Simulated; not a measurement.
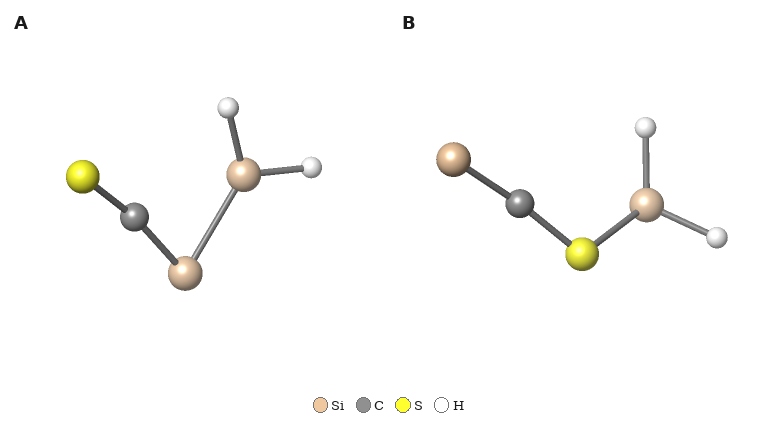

2 stationary structures of one formula. Geometries: PBE-D4/def2-SVP. Electronic energies: PBE-D4/def2-SVP, without zero-point energy. No frequency run is at hand to confirm each as a minimum.

> Which is lowest in energy, and by how much?

A is lowest (Cs); B lies 31.3 kcal/mol above it (C1).

Cost: of two timed runs behind this (inputs of 6 atoms), the shorter took 20 s of wall time and the longer 32 s, on 2 threads of Arm Neoverse N1. The hosts were shared, so the times are rough. The program was a development build.
